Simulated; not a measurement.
## Frequency calculation, with input and output: SiSe

The run: frequency calculation of SiSe, SMILES [Si][Se]. Method and program: PBE/def2-SVP, RKS.

The geometry was optimised with PBE/def2-SVP. Figures and captions count atoms from 1; the log counts them from 0 in places.

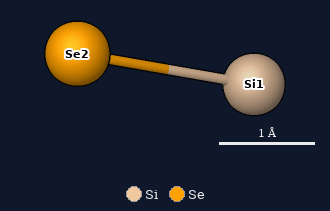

**Figure 1.** The structure as given in the input (ball-and-stick view, seen at a tilt; atoms are numbered from 1 in the order of the input).

## Input file
```yaml
crystal:
  periodic: [false, false, false]
  atoms:
    - {symbol: Si, position_ang: [0.000000, 0.000000, 0.016058]}
    - {symbol: Se, position_ang: [-0.000000, -0.000000, 2.108472]}
basis:
  gaussian: {orbitals: def2-SVP}
magnetization: {spin_polarized: false}
hamiltonian: {xc: pbe}
phonons: {temperatures: {t_min: 298.15, t_max: 298.15, t_step: 1}}
```

Hardware: 1 thread of Arm Neoverse V2, 24 GiB of memory available, shared host.

Run as:
```bash
dft run input.yaml --threads 1 --pin off --max-ram 3480MiB --events-out events.jsonl --progress --plain --runs-dir runs
```

## Output
```
Functional definition: PBE
  name "PBE"
  parameter kappa = 0.804
  parameter beta = 0.06672455060314922
  exchange = pbe_x(kappa = kappa, mu = beta*pi^2/3)
  correlation = pbe_c(beta = beta)
542 factors; their error is unknown
mean field evaluation 1: about -73202.4597 eV, gradient 1.5e1 eV
mean field evaluation 2: about -73188.7643 eV, gradient 6.0e1 eV
mean field evaluation 4: about -73203.3033 eV, gradient 2.8e0 eV
mean field evaluation 8: about -73203.3349 eV, gradient 2.0e-2 eV
mean field evaluation 16: about -73203.2137 eV, gradient 1.1e-5 eV
mean field -73203.21369000 eV, -2690.1684841871 hartree, gradient 1.1e-5 eV, S^2 0.000000; 0 other end points of the search recorded, 0 dependent functions left out
the calculation of the forces begins
reference -73203.21371138 eV, -2690.1684849730 hartree; 24, 24 occupied and 26, 26 virtual orbitals, 542 factors
these checks for a lower state are left out or cut short: stability, starts, cluster_reference, orbital_swaps, neighbouring_geometries, increment
542 factors; their error is unknown
mean field -73203.21369000 eV, -2690.1684841871 hartree, gradient 2.0e-7 eV, S^2 0.000000; 0 other end points of the search recorded, 0 dependent functions left out
the calculation of the forces begins
reference -73203.21371138 eV, -2690.1684849730 hartree; 24, 24 occupied and 26, 26 virtual orbitals, 542 factors
these checks for a lower state are left out or cut short: stability, starts, cluster_reference, orbital_swaps, neighbouring_geometries, increment
542 factors; their error is unknown
mean field -73203.21369000 eV, -2690.1684841871 hartree, gradient 2.0e-7 eV, S^2 0.000000; 0 other end points of the search recorded, 0 dependent functions left out
the calculation of the forces begins
reference -73203.21371138 eV, -2690.1684849730 hartree; 24, 24 occupied and 26, 26 virtual orbitals, 542 factors
these checks for a lower state are left out or cut short: stability, starts, cluster_reference, orbital_swaps, neighbouring_geometries, increment
542 factors; their error is unknown
mean field evaluation 32: about -73203.2137 eV, gradient 5.7e-2 eV
mean field -73203.21369000 eV, -2690.1684841871 hartree, gradient 2.0e-7 eV, S^2 0.000000; 0 other end points of the search recorded, 0 dependent functions left out
the calculation of the forces begins
reference -73203.21371138 eV, -2690.1684849730 hartree; 24, 24 occupied and 26, 26 virtual orbitals, 542 factors
these checks for a lower state are left out or cut short: stability, starts, cluster_reference, orbital_swaps, neighbouring_geometries, increment
542 factors; their error is unknown
mean field -73203.21369000 eV, -2690.1684841871 hartree, gradient 2.0e-7 eV, S^2 0.000000; 0 other end points of the search recorded, 0 dependent functions left out
the calculation of the forces begins
reference -73203.21371138 eV, -2690.1684849730 hartree; 24, 24 occupied and 26, 26 virtual orbitals, 542 factors
these checks for a lower state are left out or cut short: stability, starts, cluster_reference, orbital_swaps, neighbouring_geometries, increment
542 factors; their error is unknown
mean field -73203.21361421 eV, -2690.1684814020 hartree, gradient 1.1e-6 eV, S^2 0.000000; 0 other end points of the search recorded, 0 dependent functions left out
the calculation of the forces begins
reference -73203.21363560 eV, -2690.1684821880 hartree; 24, 24 occupied and 26, 26 virtual orbitals, 542 factors
these checks for a lower state are left out or cut short: stability, starts, cluster_reference, orbital_swaps, neighbouring_geometries, increment
542 factors; their error is unknown
mean field -73203.21361413 eV, -2690.1684813990 hartree, gradient 2.7e-6 eV, S^2 0.000000; 0 other end points of the search recorded, 0 dependent functions left out
the calculation of the forces begins
reference -73203.21363552 eV, -2690.1684821849 hartree; 24, 24 occupied and 26, 26 virtual orbitals, 542 factors
these checks for a lower state are left out or cut short: stability, starts, cluster_reference, orbital_swaps, neighbouring_geometries, increment
542 factors; their error is unknown
mean field evaluation 64: about -73203.2137 eV, gradient 6.3e-7 eV
mean field -73203.21369000 eV, -2690.1684841871 hartree, gradient 2.0e-7 eV, S^2 0.000000; 0 other end points of the search recorded, 0 dependent functions left out
the calculation of the forces begins
reference -73203.21371138 eV, -2690.1684849730 hartree; 24, 24 occupied and 26, 26 virtual orbitals, 542 factors
these checks for a lower state are left out or cut short: stability, starts, cluster_reference, orbital_swaps, neighbouring_geometries, increment
542 factors; their error is unknown
mean field -73203.21369000 eV, -2690.1684841871 hartree, gradient 2.0e-7 eV, S^2 0.000000; 0 other end points of the search recorded, 0 dependent functions left out
the calculation of the forces begins
reference -73203.21371138 eV, -2690.1684849730 hartree; 24, 24 occupied and 26, 26 virtual orbitals, 542 factors
these checks for a lower state are left out or cut short: stability, starts, cluster_reference, orbital_swaps, neighbouring_geometries, increment
542 factors; their error is unknown
mean field -73203.21369000 eV, -2690.1684841871 hartree, gradient 2.0e-7 eV, S^2 0.000000; 0 other end points of the search recorded, 0 dependent functions left out
the calculation of the forces begins
reference -73203.21371138 eV, -2690.1684849730 hartree; 24, 24 occupied and 26, 26 virtual orbitals, 542 factors
these checks for a lower state are left out or cut short: stability, starts, cluster_reference, orbital_swaps, neighbouring_geometries, increment
542 factors; their error is unknown
mean field -73203.21369000 eV, -2690.1684841871 hartree, gradient 2.0e-7 eV, S^2 0.000000; 0 other end points of the search recorded, 0 dependent functions left out
the calculation of the forces begins
reference -73203.21371138 eV, -2690.1684849730 hartree; 24, 24 occupied and 26, 26 virtual orbitals, 542 factors
these checks for a lower state are left out or cut short: stability, starts, cluster_reference, orbital_swaps, neighbouring_geometries, increment
542 factors; their error is unknown
mean field -73203.21361413 eV, -2690.1684813990 hartree, gradient 2.7e-6 eV, S^2 0.000000; 0 other end points of the search recorded, 0 dependent functions left out
the calculation of the forces begins
reference -73203.21363552 eV, -2690.1684821849 hartree; 24, 24 occupied and 26, 26 virtual orbitals, 542 factors
these checks for a lower state are left out or cut short: stability, starts, cluster_reference, orbital_swaps, neighbouring_geometries, increment
542 factors; their error is unknown
mean field evaluation 96: about -73203.3336 eV, gradient 1.4e-1 eV
mean field -73203.21361421 eV, -2690.1684814020 hartree, gradient 1.1e-6 eV, S^2 0.000000; 0 other end points of the search recorded, 0 dependent functions left out
the calculation of the forces begins
reference -73203.21363560 eV, -2690.1684821880 hartree; 24, 24 occupied and 26, 26 virtual orbitals, 542 factors
Total energy: -73203.21371138 eV, -2690.1684849730 hartree
Atom 0 at     0.000000     0.000000     0.016058 Å, force     0.000000    -0.000000     0.000126 eV/Å
Atom 1 at     0.000000     0.000000     2.108472 Å, force    -0.000000     0.000000    -0.000126 eV/Å
Dipole moment:     0.000000     0.000000    -0.212538 e Å
Vibrations: 564.35 cm⁻¹, zero-point energy 0.034985 eV
```

## Key numbers

```csv
quantity,value
outcome,converged
total energy,−2690.168485 hartree
basis functions,50
largest force,0.000 eV/Å
zero-point energy,0.001286 hartree
dipole moment,1.02 D
"wavenumbers, lowest and highest",564 cm⁻¹
wall time,5.7 s
peak memory,0.092 GiB
```
